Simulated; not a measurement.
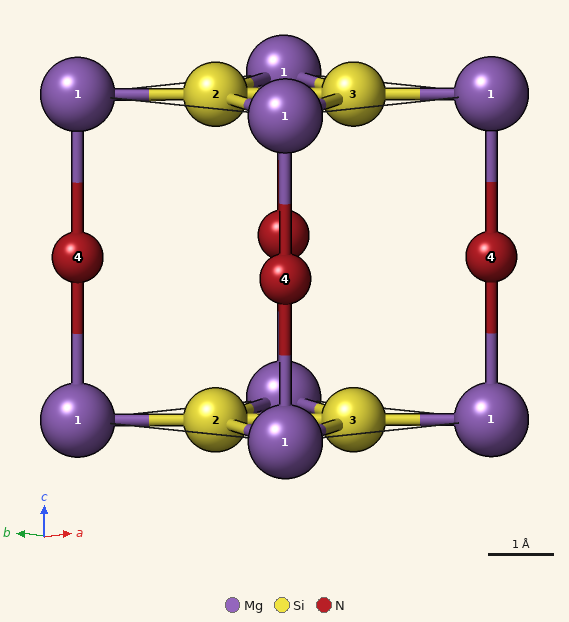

*The structure (ball-and-stick view of the cell of the calculation, seen at an oblique angle; atoms are numbered from 1 in the order of the input).*

# MgSi$_{2}$N: single-point calculation

System: MgSi$_{2}$N (P6/mmm, 4 atoms in the cell).
Method: DFT PBE, scalar-relativistic, plane waves, PAW, spin-polarised.

The structure was made by a generator, so it may or may not be a known phase. Figures and captions count atoms from 1; the log counts them from 0 in places.

Input file
```yaml
crystal:
  lattice:
    - [3.70514138, 0.0, 0.0]
    - [-1.85257069, 3.20874656, 0.0]
    - [0.0, 0.0, 5.1379431]
  atoms:
    - { symbol: Mg, position: [0.0, 0.0, 0.0] }
    - { symbol: Si, position: [0.33333333, 0.66666667, 0.0] }
    - { symbol: Si, position: [0.66666667, 0.33333333, 0.0] }
    - { symbol: "N", position: [0.0, 0.0, 0.5], spin: 1.0 }
basis:
  ecutwfc: 420
kpoints:
  mp_grid: { grid: [6, 6, 4] }
hamiltonian:
  xc: pbe
scf:
  occupations: { method: gaussian, width: 0.1 }
  lower_state_search: "off"
output:
  forces: true
  stress: true
  eigenvalues: true
  populations: true
magnetization:
  spin_polarized: true
```

Machine: 1 thread of AMD EPYC (Zen 3), 189 GiB of memory available, shared host.

Launch command:
```bash
dft run input.yaml --threads 1 --pin off --max-ram 2560MiB --backend cpu --events-out ev --progress --plain --runs-dir out
```

Output
```
Engine: dft, x86_64-unknown-linux-gnu
Pseudopotentials: kind: paw
Pseudopotential: Mg, paw, valence charge 10, recommended cutoff 420 eV (normal), Mg.paw
Pseudopotential: Si, paw, valence charge 4, recommended cutoff 420 eV (normal), Si.paw
Pseudopotential: N, paw, valence charge 5, recommended cutoff 420 eV (normal), N.paw
Functional definition: PBE
  parameter kappa = 0.804
  parameter beta = 0.06672455060314922
  exchange = pbe_x(kappa = kappa, mu = beta*pi^2/3)
  correlation = pbe_c(beta = beta)
Crystal: 4 atoms, lattice volume = 61.084 Å³
Basis set: ecut = 420 eV, 1205 PW (Γ), exchange–correlation on 50×50×72 points (8 copies of the dense FFT grid, shifted against one another)
Bands: 16, of which v1, the nominal top of the filled ones, is band 12 counted from 1 (11 counted from 0)
Symmetry: 24 space group operations
Space group: P6/mmm (ITA 191), of the structure as read, at distance tolerance 3.9e-5 Å
Magnetic group: BNS 191.233 (UNI 1463), of the structure as read, at distance tolerance 3.9e-5 Å
k-points: 21 of 144
Non-local potential: Mg, projectors of the file, l = 0: 3, l = 1: 2, l = 2: 1
Non-local potential: Si, projectors of the file, l = 0: 2, l = 1: 2, l = 2: 2
Non-local potential: N, projectors of the file, l = 0: 2, l = 1: 2, l = 2: 1
PAW form: soft (Blöchl's): semilocal exchange-correlation on the pseudo side does not see the compensation charge
PAW one-centre angular grid: Mg, 110 points (default); XC on 64 Gauss nodes
PAW one-centre angular grid: Si, 110 points (default); XC on 64 Gauss nodes
PAW one-centre angular grid: N, 110 points (default); XC on 64 Gauss nodes
Initial density: superposition of atomic densities (chi_scale 0.1, normalization cell, long waves kept (reshape's long-wave potential 0.22 eV rms))
Starting moments: Σ|m| = 1 μB on 1 of 4 sites
Initial wavefunctions: pseudopotential atomic-orbital guess
Functional: x = pbe(κ = 0.804, μ = 0.2195149727645171), c = pbe(β = 0.06672455060314922)
SCF iter   1: F=—  HF=-3575.061923 eV  |F-HF|=—  |Δ(HF+E_count)|=         —  Δρ=1.14e-1 (↑1.14e-1 ↓8.33e-2)  dr2=6.48e1  dr2_m=1.85e-1  M=0.710 μB ∫|m|=0.710 μB  β_m=0.30  ethr=3.10e-3  ⟨swp⟩=6.9  Hψ=4475  notcnv=0
preconditioner: auto → Kerker (q_TF=auto, 2.318 Å⁻¹)  [metal: Δε(μ)=0.027 eV  Ē_g=9.057 eV  σ=0.100 eV  W_gap=0.15  n_scr=20 (ndim 8)  ℏωp=18.4 eV  f_vac=0.000  D(μ)=2.90/eV (n_scr^D=22)]
spin=Collinear: Kerker preconditioning applied to the charge; magnetization (m = ρ↑ − ρ↓) channel mixes plain (no charge-response kernel on spin).
SCF iter   2: F=—  HF=-3567.486602 eV  |F-HF|=—  |Δ(HF+E_count)|=    7.58e0  Δρ=3.62e-2 (↑3.62e-2 ↓3.24e-2)  dr2=3.22e0  dr2_m=2.96e-1  M=1.337 μB ∫|m|=1.470 μB  β_m=1.00  ethr=3.10e-3  ⟨swp⟩=3.8  Hψ=1745  notcnv=0  defer=12
SCF iter   3: F=—  HF=-3567.317454 eV  |F-HF|=—  |Δ(HF+E_count)|=   1.69e-1  Δρ=3.23e-2 (↑3.23e-2 ↓2.08e-2)  dr2=1.73e0  dr2_m=1.97e-1  M=1.827 μB ∫|m|=1.900 μB  β_m=1.00  ethr=3.10e-3  ⟨swp⟩=2.1  Hψ=1268  notcnv=0  defer=8
SCF iter   4: F=—  HF=-3566.848916 eV  |F-HF|=—  |Δ(HF+E_count)|=   4.69e-1  Δρ=1.45e-2 (↑1.26e-2 ↓1.45e-2)  dr2=7.79e-1  dr2_m=3.74e-3  M=1.961 μB ∫|m|=2.028 μB  β_m=1.00  ethr=3.10e-3  ⟨swp⟩=2.9  Hψ=1365  notcnv=0  defer=8
SCF iter   5: F=—  HF=-3566.829970 eV  |F-HF|=—  |Δ(HF+E_count)|=   1.89e-2  Δρ=5.49e-3 (↑5.49e-3 ↓4.44e-3)  dr2=1.14e-1  dr2_m=2.99e-3  M=1.978 μB ∫|m|=2.043 μB  β_m=0.30  ethr=3.10e-3  ⟨swp⟩=2.0  Hψ=1104  notcnv=0  defer=10
Mixer restart at iter 5: flushing history
spin-set hold released at iteration 5 (site moments contracting): the magnetisation degrees of freedom join the quasi-Newton model from the next iteration; the mixer history was flushed
SCF iter   6: F=—  HF=-3566.855246 eV  |F-HF|=—  |Δ(HF+E_count)|=   2.53e-2  Δρ=4.49e-3 (↑4.49e-3 ↓3.63e-3)  dr2=9.12e-2  dr2_m=1.79e-3  M=1.984 μB ∫|m|=2.052 μB  β_m=0.65  ethr=4.96e-4  ⟨swp⟩=1.5  Hψ=760  notcnv=0  defer=10
SCF iter   7: F=—  HF=-3566.875657 eV  |F-HF|=—  |Δ(HF+E_count)|=   2.04e-2  Δρ=1.43e-3 (↑1.27e-3 ↓1.43e-3)  dr2=1.65e-2  dr2_m=8.58e-5  M=1.984 μB ∫|m|=2.065 μB  β_m=0.82  ethr=3.96e-4  ⟨swp⟩=2.2  Hψ=895  notcnv=0  defer=10
SCF iter   8: F=—  HF=-3566.878234 eV  |F-HF|=—  |Δ(HF+E_count)|=   2.58e-3  Δρ=8.43e-4 (↑8.43e-4 ↓6.32e-4)  dr2=9.98e-4  dr2_m=2.10e-4  M=1.963 μB ∫|m|=2.046 μB  β_m=0.91  ethr=7.19e-5  ⟨swp⟩=2.1  Hψ=938  notcnv=0  defer=10
SCF iter   9: F=—  HF=-3566.879406 eV  |F-HF|=—  |Δ(HF+E_count)|=   1.17e-3  Δρ=5.09e-4 (↑1.77e-4 ↓5.09e-4)  dr2=4.29e-4  dr2_m=3.73e-5  M=1.949 μB ∫|m|=2.030 μB  β_m=0.96  ethr=4.34e-6  ⟨swp⟩=2.0  Hψ=1001  notcnv=0  defer=10
SCF iter  10: F=—  HF=-3566.879462 eV  |F-HF|=—  |Δ(HF+E_count)|=   5.61e-5  Δρ=2.92e-4 (↑2.92e-4 ↓1.96e-4)  dr2=1.64e-4  dr2_m=2.09e-6  M=1.952 μB ∫|m|=2.033 μB  β_m=0.81  ethr=1.86e-6  ⟨swp⟩=2.0  Hψ=903  notcnv=0  defer=10
SCF iter  11: F=—  HF=-3566.879461 eV  |F-HF|=—  |Δ(HF+E_count)|=   1.25e-6  Δρ=1.11e-4 (↑1.11e-4 ↓7.89e-5)  dr2=2.83e-5  dr2_m=2.44e-7  M=1.951 μB ∫|m|=2.031 μB  β_m=0.91  ethr=7.11e-7  ⟨swp⟩=1.6  Hψ=797  notcnv=0  defer=10
SCF iter  12: F=—  HF=-3566.879459 eV  |F-HF|=—  |Δ(HF+E_count)|=   1.03e-6  Δρ=2.10e-5 (↑1.72e-5 ↓2.10e-5)  dr2=1.34e-6  dr2_m=1.32e-8  M=1.951 μB ∫|m|=2.030 μB  β_m=0.95  ethr=1.23e-7  ⟨swp⟩=2.0  Hψ=785  notcnv=0  defer=12
iter 13 met the thresholds in force, and the SCF goes on: an eigenvalue changes by 0.53 meV, over its tolerance of 0.50 meV (output.eigenvalues, Limitations)
SCF iter  13: F=-3566.879460 eV  HF=-3566.879460 eV  |F-HF|=2.72e-9  |Δ(HF+E_count)|=   4.79e-7  Δρ=2.85e-6 (↑2.85e-6 ↓2.81e-6)  dr2=2.78e-8  dr2_m=2.35e-10  M=1.951 μB ∫|m|=2.030 μB  β_m=0.98  ethr=4.35e-10  ⟨swp⟩=5.6  Hψ=3212  notcnv=0
SCF iter  14: F=-3566.879460 eV  HF=-3566.879460 eV  |F-HF|=6.73e-11  |Δ(HF+E_count)|=   1.98e-8  Δρ=3.72e-7 (↑3.72e-7 ↓2.69e-7)  dr2=2.55e-10  dr2_m=6.50e-12  M=1.951 μB ∫|m|=2.030 μB  ethr=1.21e-10  ⟨swp⟩=2.0  Hψ=2191  notcnv=0
SCF 1 converged in 14 iterations: F = -3566.879460 eV  dr2 = 2.55e-10
  greatest PAW one-centre occupation: 1.001 electrons in one spin orbital (limit 2), on the Mg atom at site 0 (counted from 0), in its partial waves of l = 1
```

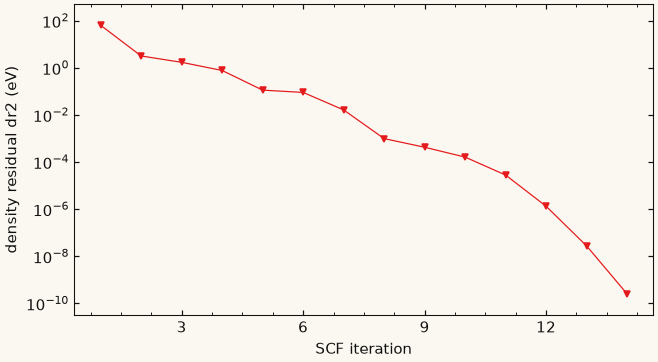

*Convergence of the self-consistent field: density residual dr2 against the SCF iteration.*

The residual falls at every step.

```
SCF converged after 14 iterations
an eigenvalue changed by more than its tolerance at an iteration that met the thresholds in force, so the SCF went on 1 time: the last check found none over its tolerance
Magnetization: 1.9505 μB (12.4753 up, 10.5247 down)
Absolute magnetization: 2.0305 μB (∫|ρ↑−ρ↓|, with the PAW one-centre terms)
Spin contamination: 0.1408 ħ² per cell (⟨S²⟩ above its minimum at these occupations)
Per-site moments (μB) at R_I (Å): [(0.0007646198396355594, 0.882405303957778), (0.010106177637442981, 0.882405303957778), (0.010106177637443009, 0.882405303957778), (1.7284009450734146, 1.059700764375)]
Free energy (F): -3566.879460 eV
Harris-Foulkes:  -3566.879460 eV  (|F-HF|=6.73e-11)
Internal energy: -3566.873886 eV  (E = F + TS)
E sigma→0 (E₀):  -3566.876673 eV
Entropy (-TS):   -0.005574 eV (-1.393 meV/atom)
Fermi energy:    6.883466 eV
--- Per-component energies (eV) ---
  E_band       = -339.873222
  E_kinetic    = 298.505673
  E_local      = -2245.184454  (includes V_loc(G=0)·N_el)
  E_nonlocal   = 202.868544
  E_hartree    = 831.205225
  E_xc         = -205.163194
  E_vxc        = -214.399118  (∫ρ·V_xc dr)
  E_paw        = -1441.825863  (= ΣΔE_a)
  E_vpaw       = -44.074500  (= ΣTr[D̂ρ^β])
  E_aug_tail   = 0.000098  (compensation charges beyond the density's cutoff)
  E_ewald      = -1007.279916
  E_smearing   = -0.005574  (= −TS)
  E_closure    = -0.000000  (closes the sum)
  Σ components = -3566.879460   (vs F -3566.879460, Δ=0.00e0)
--- Forces (eV/Å), atoms counted from 1 ---
  atom   1  Mg     0.00000000     0.00000000     0.00000000
  atom   2  Si     0.00000000     0.00000000     0.00000000
  atom   3  Si     0.00000000    -0.00000000     0.00000000
  atom   4  N      0.00000000    -0.00000000     0.00000000
  max |Σ_I F_I| component: 5.55e-17 eV/Å
--- Stress (GPa, compression-positive) ---
       89.098449      -0.000000       0.000000
       -0.000000      89.098449       0.000000
        0.000000       0.000000     -13.614273
  P = ⅓ Tr σ = 54.8609 GPa (548.609 kbar)
--- Band table (eV; the first three rows and the last of 42) ---
  k-point 0 ↑: bands = ["-69.0417", "-35.9377", "-35.9377", "-35.5933", "-7.6856", "-5.9838", "1.4196", "2.9534", "2.9534", "4.9855", "4.9855", "6.7076", "6.9758", "6.9758", "8.6313", "10.9432"]
  k-point 1 ↑: bands = ["-69.0417", "-35.9377", "-35.9377", "-35.5934", "-7.4949", "-6.2931", "1.9693", "2.9592", "2.9592", "5.0879", "5.0879", "5.7630", "6.7855", "6.7855", "8.6656", "12.0062"]
  k-point 2 ↑: bands = ["-69.0417", "-35.9377", "-35.9377", "-35.5934", "-7.0956", "-6.8029", "2.8001", "2.9651", "2.9651", "4.6647", "5.2146", "5.2146", "6.5754", "6.5754", "8.7011", "13.5388"]
  k-point 20 ↓: bands = ["-69.0425", "-35.9432", "-35.9432", "-35.6011", "-3.6368", "-3.2855", "-3.2855", "-0.7695", "4.7286", "4.7286", "6.6434", "9.0698", "9.0698", "9.8143", "10.6150", "10.6150"]
--- Löwdin populations: 4 sites ---
  site symbol       q [e]    m [muB]
     0     Mg      8.3450    -0.0241
     1     Si      4.3516    -0.0245
     2     Si      4.3516    -0.0245
     3      N      5.5305     2.0349
  spilling = 0.018316 (of n_electrons = 23.000000)
```

File populations.tsv
```
# site	symbol	l	j	q_up	q_dn
# orbitals = lowdin
# n_electrons = 23.000000
# spilling = 0.018316
0	Mg	0_2S	-	0.988447	0.988174
0	Mg	0_3S	-	0.173480	0.197897
0	Mg	1_2P	-	2.998505	2.998492
1	Si	0_3S	-	0.585880	0.585187
1	Si	1_3P	-	1.577690	1.602833
2	Si	0_3S	-	0.585880	0.585187
2	Si	1_3P	-	1.577690	1.602833
3	N	0_2S	-	0.981587	0.967286
3	N	1_2P	-	2.801134	0.780541
```

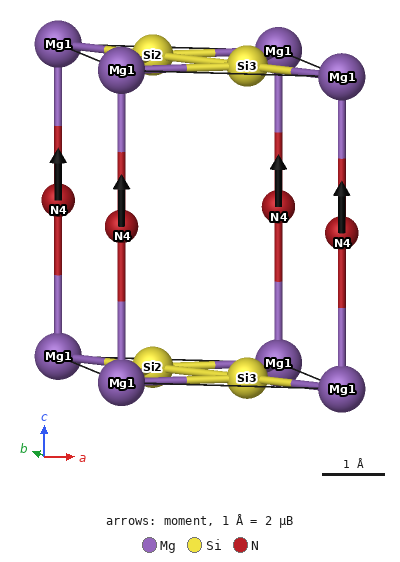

*Magnetic moments of the sites as black arrows (ball-and-stick view of the cell of the calculation, seen slightly off an axis; atoms are numbered from 1 in the order of the input); small moments hardly show. The run is collinear, so the axis drawn is arbitrary.*

Site moments: N4 (1.73 μB). They are counted near the atoms and needn't add up to the moment of the cell.

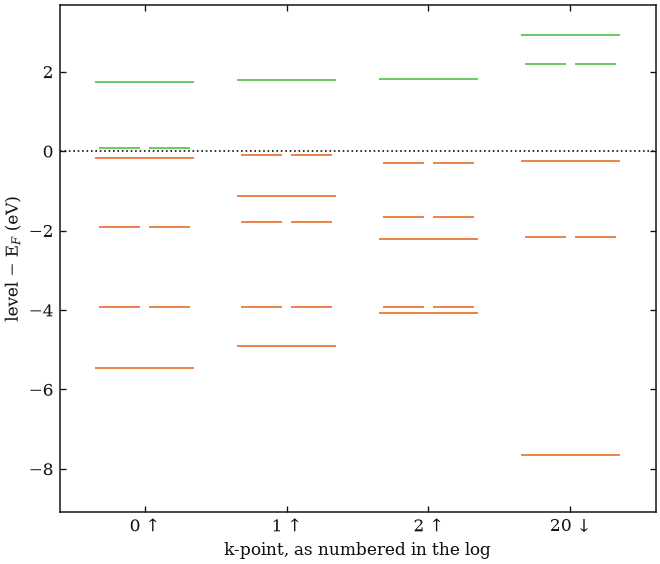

*Kohn–Sham levels near the Fermi level (dotted) at the few k-points that the log prints; levels within 0.02 eV of each other stand side by side.*

The system is metallic on the full mesh.

Results in brief

| quantity | value |
| --- | --- |
| outcome | converged |
| space group (tolerance 0.01 Å) | P6/mmm (191) |
| electrons treated | 23 |
| free energy | −3566.8795 eV |
| Fermi energy | 6.883 eV |
| gap on the k-point mesh | none (metallic) |
| net moment of the cell | 1.95 μB |
| integrated absolute moment | 2.03 μB |
| pressure | 54.86 GPa |
| largest force (length of the vector) | under 0.001 eV/Å |
| wall time | 7.1 s |
| peak memory | 0.35 GiB |
